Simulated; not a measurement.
# Single-point calculation of Sr5Yb

- system: Sr5Yb (6 atoms in the cell)
- method: DFT, PBE, plane waves, PAW, Ueff = 8 eV on Yb f, no spin polarisation

The structure was made by a generator, so it may or may not be a known phase. Figures and captions count atoms from 1; the log counts them from 0 in places.

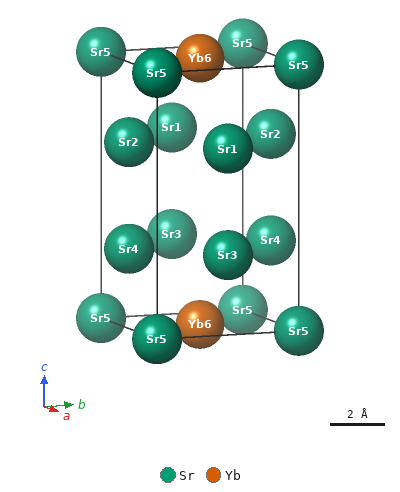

*The structure (spheres-only view of the cell of the calculation, seen slightly off an axis; atoms are numbered from 1 in the order of the input). An atom can appear more than once, as a periodic image.*

Input:
```yaml
crystal:
  lattice:
    - [5.7052966293, 0.0, 0.0]
    - [0.0, 5.7052966293, 0.0]
    - [0.0, 0.0, 10.0763268131]
  atoms:
    - { symbol: Sr, position: [0.0, 0.5, 0.7001186835] }
    - { symbol: Sr, position: [0.5, 0.0, 0.7001186835] }
    - { symbol: Sr, position: [0.0, 0.5, 0.2998813165] }
    - { symbol: Sr, position: [0.5, 0.0, 0.2998813165] }
    - { symbol: Sr, position: [0.0, 0.0, 0.0] }
    - { symbol: Yb, position: [0.5, 0.5, 0.0] }
basis:
  ecutwfc: 420
kpoints:
  mp_grid: { grid: [6, 6, 3] }
hamiltonian:
  xc: pbe
  hubbard: { sites: [{ species: Yb, l: f, u_eff: 8.0 }], double_counting: amf }
scf:
  occupations: { method: gaussian, width: 0.1 }
output:
  forces: true
  eigenvalues: true
  stress: true
```

Run on 1 thread of Intel Xeon @ 2.50GHz (Skylake/Cascade Lake), 189 GiB of memory available, shared host.

Command:
```bash
dft run input.yaml --threads 1 --pin off --max-ram 2560MiB --backend cpu --events-out ev --progress --plain --runs-dir out
```

The program's output:
```
Sr: projections on atomic orbitals take those of the free atom [Ar 3d10] 4s2 4p6 5s2, of charge +0.00 (hamiltonian.pseudopotentials.projection_atoms); the dataset's partial waves leave at most 2.8e-6 of an orbital's norm unspanned inside its sphere
Yb: projections on atomic orbitals take those of the free atom [Kr 4d10] 4f14 5s2 5p6 5d0 6s2, of charge +0.00 (hamiltonian.pseudopotentials.projection_atoms); the dataset's partial waves leave at most 1.5e-4 of an orbital's norm unspanned inside its sphere
Engine: dft, x86_64-unknown-linux-gnu
Pseudopotentials: kind: paw
Pseudopotential: Sr, paw, valence charge 10, recommended cutoff 420 eV (normal), Sr.paw
Pseudopotential: Yb, paw, valence charge 24, recommended cutoff 420 eV (normal), Yb.paw
Functional definition: PBE
  parameter kappa = 0.804
  parameter beta = 0.06672455060314922
  exchange = pbe_x(kappa = kappa, mu = beta*pi^2/3)
  correlation = pbe_c(beta = beta)
Crystal: 6 atoms, lattice volume = 327.989 Å³
Basis set: ecut = 420 eV, 6437 PW (Γ), exchange–correlation on 80×80×144 points (8 copies of the dense FFT grid, shifted against one another)
Bands: 45, of which v1, the nominal top of the filled ones, is band 37 counted from 1 (36 counted from 0)
Symmetry: 16 space group operations
Space group: P4/mmm (ITA 123), of the structure as read, at distance tolerance 6.9e-5 Å
k-points: 20 of 108
Non-local potential: Sr, projectors of the file, l = 0: 3, l = 1: 2, l = 2: 2
Non-local potential: Yb, projectors of the file, l = 0: 3, l = 1: 2, l = 2: 2, l = 3: 3
PAW form: soft (Blöchl's): semilocal exchange-correlation on the pseudo side does not see the compensation charge
PAW one-centre angular grid: Sr, 110 points (default); XC on 64 Gauss nodes
PAW one-centre angular grid: Yb, 590 points (default); XC on 64 Gauss nodes
Initial density: superposition of atomic densities (chi_scale 0.1, normalization cell)
Initial wavefunctions: pseudopotential atomic-orbital guess
Functional: x = pbe(κ = 0.804, μ = 0.2195149727645171), c = pbe(β = 0.06672455060314922)
SCF iter   1: F=—  HF=-31515.466839 eV  |F-HF|=—  |Δ(HF+E_count)|=         —  Δρ=1.82e-2  dr2=3.10e0  ethr=3.10e-3  ⟨swp⟩=12.8  Hψ=4718  notcnv=0
preconditioner: auto → Kerker (q_TF=auto, 2.129 Å⁻¹)  [metal: Δε(μ)=0.011 eV  Ē_g=2.010 eV  σ=0.100 eV  W_gap=0.06  n_scr=46 (ndim 8)  ℏωp=10.5 eV  f_vac=0.000  D(μ)=10.64/eV (n_scr^D=66)]
SCF iter   2: F=—  HF=-31522.972813 eV  |F-HF|=—  |Δ(HF+E_count)|=    7.51e0  Δρ=6.43e-1  dr2=1.58e3  ethr=3.10e-3  ⟨swp⟩=6.0  Hψ=2442  notcnv=0  defer=42  recentre
SCF iter   3: F=—  HF=-31515.484613 eV  |F-HF|=—  |Δ(HF+E_count)|=    7.49e0  Δρ=1.85e-2  dr2=2.89e0  ethr=3.10e-3  ⟨swp⟩=3.5  Hψ=2182  notcnv=0
SCF iter   4: F=—  HF=-31515.451851 eV  |F-HF|=—  |Δ(HF+E_count)|=   3.28e-2  Δρ=1.77e-2  dr2=2.65e0  ethr=3.10e-3  ⟨swp⟩=1.1  Hψ=1062  notcnv=0  defer=2
SCF iter   5: F=—  HF=-31515.443285 eV  |F-HF|=—  |Δ(HF+E_count)|=   8.57e-3  Δρ=1.76e-2  dr2=2.46e0  ethr=3.10e-3  ⟨swp⟩=1.0  Hψ=880  notcnv=0  defer=2
SCF iter   6: F=—  HF=-31515.413356 eV  |F-HF|=—  |Δ(HF+E_count)|=   2.99e-2  Δρ=1.70e-2  dr2=1.67e0  ethr=3.10e-3  ⟨swp⟩=1.0  Hψ=880  notcnv=0  defer=2
SCF iter   7: F=—  HF=-31515.361786 eV  |F-HF|=—  |Δ(HF+E_count)|=   5.16e-2  Δρ=1.56e-2  dr2=8.63e-1  ethr=2.26e-3  ⟨swp⟩=1.3  Hψ=886  notcnv=0  defer=3
SCF iter   8: F=—  HF=-31515.341299 eV  |F-HF|=—  |Δ(HF+E_count)|=   2.05e-2  Δρ=1.44e-2  dr2=7.15e-1  ethr=1.17e-3  ⟨swp⟩=2.5  Hψ=1015  notcnv=0  defer=9
SCF iter   9: F=—  HF=-31515.305045 eV  |F-HF|=—  |Δ(HF+E_count)|=   3.63e-2  Δρ=1.21e-2  dr2=5.71e-1  ethr=9.66e-4  ⟨swp⟩=1.2  Hψ=1012  notcnv=0  defer=21
SCF iter  10: F=—  HF=-31515.260420 eV  |F-HF|=—  |Δ(HF+E_count)|=   4.46e-2  Δρ=9.10e-3  dr2=3.80e-1  ethr=7.72e-4  ⟨swp⟩=1.1  Hψ=884  notcnv=0  defer=21
SCF iter  11: F=—  HF=-31515.225700 eV  |F-HF|=—  |Δ(HF+E_count)|=   3.47e-2  Δρ=1.99e-2  dr2=1.43e0  ethr=5.14e-4  ⟨swp⟩=3.0  Hψ=1481  notcnv=0  defer=26  recentre
SCF iter  12: F=—  HF=-31515.238808 eV  |F-HF|=—  |Δ(HF+E_count)|=   1.31e-2  Δρ=7.26e-3  dr2=2.19e-1  ethr=5.14e-4  ⟨swp⟩=2.1  Hψ=1193  notcnv=0  defer=26
SCF iter  13: F=—  HF=-31515.219793 eV  |F-HF|=—  |Δ(HF+E_count)|=   1.90e-2  Δρ=5.16e-3  dr2=1.13e-1  ethr=2.96e-4  ⟨swp⟩=1.0  Hψ=1052  notcnv=0  defer=23
SCF iter  14: F=—  HF=-31515.236056 eV  |F-HF|=—  |Δ(HF+E_count)|=   1.63e-2  Δρ=2.46e-2  dr2=2.41e0  ethr=1.53e-4  ⟨swp⟩=2.0  Hψ=1521  notcnv=0  defer=23  recentre
SCF iter  15: F=—  HF=-31515.234516 eV  |F-HF|=—  |Δ(HF+E_count)|=   1.54e-3  Δρ=2.36e-2  dr2=2.22e0  ethr=1.53e-4  ⟨swp⟩=1.6  Hψ=1074  notcnv=0  defer=23
SCF iter  16: F=—  HF=-31515.219118 eV  |F-HF|=—  |Δ(HF+E_count)|=   1.54e-2  Δρ=1.56e-2  dr2=9.21e-1  ethr=1.53e-4  ⟨swp⟩=1.0  Hψ=877  notcnv=0  defer=23
SCF iter  17: F=—  HF=-31515.203899 eV  |F-HF|=—  |Δ(HF+E_count)|=   1.52e-2  Δρ=4.65e-3  dr2=9.54e-2  ethr=1.53e-4  ⟨swp⟩=2.0  Hψ=1130  notcnv=0  defer=23
SCF iter  18: F=—  HF=-31515.212674 eV  |F-HF|=—  |Δ(HF+E_count)|=   8.77e-3  Δρ=4.30e-3  dr2=7.80e-2  ethr=1.29e-4  ⟨swp⟩=1.1  Hψ=1061  notcnv=0  defer=21
SCF iter  19: F=—  HF=-31515.220110 eV  |F-HF|=—  |Δ(HF+E_count)|=   7.44e-3  Δρ=1.50e-2  dr2=9.13e-1  ethr=1.05e-4  ⟨swp⟩=2.0  Hψ=1490  notcnv=0  defer=21  recentre
SCF iter  20: F=—  HF=-31515.206130 eV  |F-HF|=—  |Δ(HF+E_count)|=   1.40e-2  Δρ=7.45e-4  dr2=2.29e-3  ethr=1.05e-4  ⟨swp⟩=1.0  Hψ=1060  notcnv=0  defer=22
SCF iter  21: F=—  HF=-31515.216279 eV  |F-HF|=—  |Δ(HF+E_count)|=   1.01e-2  Δρ=1.20e-2  dr2=5.80e-1  ethr=3.10e-6  ⟨swp⟩=2.1  Hψ=1635  notcnv=0  defer=22
SCF iter  22: F=—  HF=-31515.206254 eV  |F-HF|=—  |Δ(HF+E_count)|=   1.00e-2  Δρ=1.10e-3  dr2=4.48e-3  ethr=3.10e-6  ⟨swp⟩=2.4  Hψ=1646  notcnv=0  defer=22
SCF iter  23: F=—  HF=-31515.206060 eV  |F-HF|=—  |Δ(HF+E_count)|=   1.94e-4  Δρ=4.80e-4  dr2=9.80e-4  ethr=3.10e-6  ⟨swp⟩=1.0  Hψ=1060  notcnv=0  defer=22
SCF iter  24: F=—  HF=-31515.206480 eV  |F-HF|=—  |Δ(HF+E_count)|=   4.20e-4  Δρ=1.56e-3  dr2=9.78e-3  ethr=1.32e-6  ⟨swp⟩=2.0  Hψ=1525  notcnv=0  defer=22  recentre
SCF iter  25: F=—  HF=-31515.206190 eV  |F-HF|=—  |Δ(HF+E_count)|=   2.90e-4  Δρ=8.36e-4  dr2=2.73e-3  ethr=1.32e-6  ⟨swp⟩=1.2  Hψ=878  notcnv=0  defer=22
SCF iter  26: F=—  HF=-31515.206119 eV  |F-HF|=—  |Δ(HF+E_count)|=   7.12e-5  Δρ=5.22e-4  dr2=1.05e-3  ethr=1.32e-6  ⟨swp⟩=1.0  Hψ=873  notcnv=0  defer=22
SCF iter  27: F=—  HF=-31515.206070 eV  |F-HF|=—  |Δ(HF+E_count)|=   4.89e-5  Δρ=2.00e-5  dr2=1.87e-6  ethr=1.32e-6  ⟨swp⟩=1.1  Hψ=874  notcnv=0  defer=22
SCF iter  28: F=—  HF=-31515.206011 eV  |F-HF|=—  |Δ(HF+E_count)|=   5.86e-5  Δρ=1.80e-4  dr2=1.37e-4  ethr=2.52e-9  ⟨swp⟩=3.1  Hψ=1859  notcnv=0  defer=22
SCF iter  29: F=—  HF=-31515.206007 eV  |F-HF|=—  |Δ(HF+E_count)|=   4.54e-6  Δρ=1.31e-4  dr2=6.97e-5  ethr=2.52e-9  ⟨swp⟩=2.0  Hψ=1446  notcnv=0  defer=22
SCF iter  30: F=—  HF=-31515.206003 eV  |F-HF|=—  |Δ(HF+E_count)|=   4.12e-6  Δρ=8.76e-6  dr2=3.83e-7  ethr=2.52e-9  ⟨swp⟩=2.3  Hψ=1633  notcnv=0  defer=22
SCF iter  31: F=—  HF=-31515.206003 eV  |F-HF|=—  |Δ(HF+E_count)|=   3.91e-8  Δρ=1.37e-5  dr2=7.05e-7  ethr=5.17e-10  ⟨swp⟩=1.9  Hψ=912  notcnv=0  defer=22
SCF iter  32: F=-31515.206003 eV  HF=-31515.206003 eV  |F-HF|=8.18e-8  |Δ(HF+E_count)|=   3.87e-8  Δρ=3.92e-6  dr2=6.91e-8  ethr=1.35e-10  ⟨swp⟩=13.8  Hψ=4557  notcnv=0
SCF 1 converged in 32 iterations: F = -31515.206003 eV  dr2 = 6.91e-8
  greatest PAW one-centre occupation: 0.997 electrons in one spin orbital (limit 2), on the Yb atom at site 5 (counted from 0), in its partial waves of l = 0
```

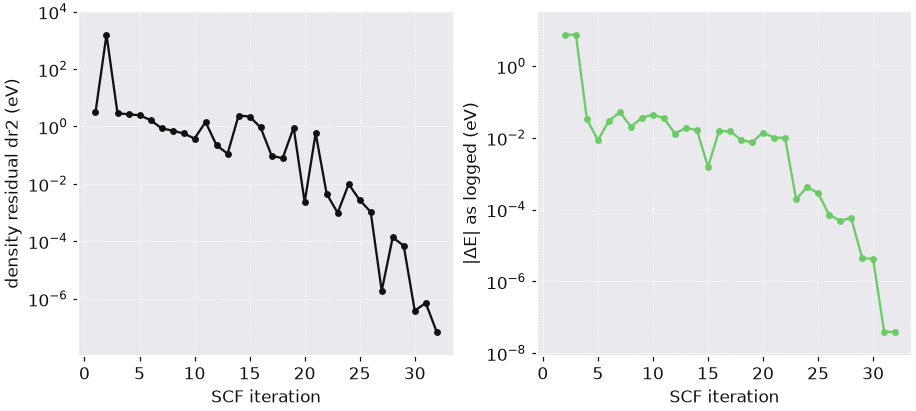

*Convergence of the self-consistent field: density residual dr2 and size of the energy change against the SCF iteration.*

The residual falls unevenly and jumps up by a factor of two or more 7 times on the way down.

```
SCF converged after 32 iterations
Free energy (F): -31515.206003 eV
Harris-Foulkes:  -31515.206003 eV  (|F-HF|=8.18e-8)
Internal energy: -31515.163684 eV  (E = F + TS)
E sigma→0 (E₀):  -31515.184843 eV
Entropy (-TS):   -0.042319 eV (-7.053 meV/atom)
Fermi energy:    5.203962 eV
--- Per-component energies (eV) ---
  E_band       = -803.136190
  E_kinetic    = 1556.466212
  E_local      = -12611.545925  (includes V_loc(G=0)·N_el)
  E_nonlocal   = 1573.024834
  E_hartree    = 4884.455055
  E_xc         = -1016.643654
  E_vxc        = -995.873475  (∫ρ·V_xc dr)
  E_hubbard    = -0.001162  (on-site DFT+U / exact-exchange correction)
  E_vhub       = -0.002321  (the Hubbard potential's part of the band-sum identity)
  E_paw        = -20832.169901  (= ΣΔE_a)
  E_vpaw       = -94.148407  (= ΣTr[D̂ρ^β])
  E_aug_tail   = -0.000003  (compensation charges beyond the density's cutoff)
  E_ewald      = -5068.749139
  E_smearing   = -0.042319  (= −TS)
  E_closure    = -0.000000  (closes the sum)
  Σ components = -31515.206003   (vs F -31515.206003, Δ=0.00e0)
DFT+U double counting: amf (around mean field; hamiltonian.hubbard.double_counting)
--- Forces (eV/Å), atoms counted from 1 ---
  atom   1  Sr     0.00000000     0.00000000    -0.00156655
  atom   2  Sr     0.00000000     0.00000000    -0.00156655
  atom   3  Sr     0.00000000     0.00000000     0.00156655
  atom   4  Sr     0.00000000     0.00000000     0.00156655
  atom   5  Sr    -0.00000000     0.00000000     0.00000000
  atom   6  Yb     0.00000000     0.00000000     0.00000000
  max |Σ_I F_I| component: 2.17e-18 eV/Å
--- Stress (GPa, compression-positive) ---
       -0.029945       0.000000       0.000000
        0.000000      -0.029945       0.000000
        0.000000       0.000000       0.111706
  P = ⅓ Tr σ = 0.0173 GPa (0.173 kbar)
--- Band table (eV; the first three rows and the last of 20) ---
  k-point 0: bands = ["-46.5241", "-31.4403", "-31.4351", "-31.4205", "-31.4156", "-30.9862", "-18.9421", "-18.9421", "-18.9416", "-13.4961", "-13.4961", "-13.4865", "-13.4835", "-13.4835", "-13.4452", "-13.4030", "-13.3586", "-13.3364", "-13.3364", "-13.3275", "-13.3275", "-12.9915", "-12.9809", "-12.9809", "1.4838", "3.1789", "3.4235", "4.6999", "4.8584", "4.8828", "4.8828", "4.8894", "4.9441", "4.9441", "4.9450", "4.9794", "5.4889", "5.5881", "5.7611", "5.7611", "5.7951", "5.9268", "5.9268", "6.4520", "6.9141"]
  k-point 1: bands = ["-46.5241", "-31.4402", "-31.4351", "-31.4205", "-31.4156", "-30.9862", "-18.9421", "-18.9421", "-18.9416", "-13.4946", "-13.4946", "-13.4913", "-13.4851", "-13.4851", "-13.4446", "-13.3966", "-13.3593", "-13.3356", "-13.3356", "-13.3283", "-13.3283", "-12.9932", "-12.9809", "-12.9809", "1.6375", "2.4966", "4.1449", "4.8422", "4.8829", "4.8829", "4.8867", "4.9445", "4.9445", "4.9466", "4.9721", "4.9789", "5.2380", "5.4898", "5.6397", "5.6397", "5.8663", "6.1398", "6.1398", "6.2755", "6.7434"]
  k-point 2: bands = ["-46.5241", "-31.4389", "-31.4338", "-31.4218", "-31.4169", "-30.9862", "-18.9423", "-18.9420", "-18.9416", "-13.4869", "-13.4856", "-13.4837", "-13.4750", "-13.4732", "-13.4485", "-13.3996", "-13.3609", "-13.3479", "-13.3472", "-13.3397", "-13.3381", "-12.9910", "-12.9817", "-12.9811", "1.6482", "3.3300", "3.5540", "4.5007", "4.8754", "4.8825", "4.8892", "4.9137", "4.9448", "4.9474", "4.9655", "4.9766", "5.3641", "5.6321", "5.6877", "5.8337", "5.8391", "5.8813", "5.9875", "6.4768", "6.6901"]
  k-point 19: bands = ["-46.5240", "-31.4303", "-31.4303", "-31.4253", "-31.4253", "-30.9862", "-18.9432", "-18.9432", "-18.9416", "-13.5278", "-13.5124", "-13.5097", "-13.5017", "-13.4658", "-13.4658", "-13.3809", "-13.3809", "-13.3228", "-13.3169", "-13.3154", "-13.3095", "-12.9909", "-12.9814", "-12.9814", "3.4632", "4.0602", "4.0602", "4.1168", "4.5077", "4.5077", "4.8888", "4.8888", "4.8967", "4.9423", "4.9423", "4.9448", "4.9592", "5.0337", "5.0545", "5.5107", "5.7186", "6.2102", "6.2102", "6.6504", "6.6504"]
Occupation matrices written to [file]
```

Key numbers:

| quantity | value |
| --- | --- |
| outcome | converged |
| space group (tolerance 0.01 Å) | P4/mmm (123) |
| electrons treated | 74 |
| free energy | −31515.2060 eV |
| Fermi energy | 5.204 eV |
| gap on the k-point mesh | none (metallic) |
| pressure | 0.02 GPa |
| largest force (length of the vector) | 0.002 eV/Å |
| wall time | 91 s |
| peak memory | 0.76 GiB |

Settings chosen away from the usual ones: kpoints.mp_grid.grid set to [6, 6, 3] (from [8, 8, 4]); hamiltonian.hubbard set to {"sites": [{"species": "Yb", "l": "f", "u_eff": 8.0}], "double_counting": "amf"}. These settings are looser than, or depart from, a standard set-up, so the numbers are not reference values for this system. DFT+U on an f shell has many self-consistent states, and spin–orbit coupling is left out here.
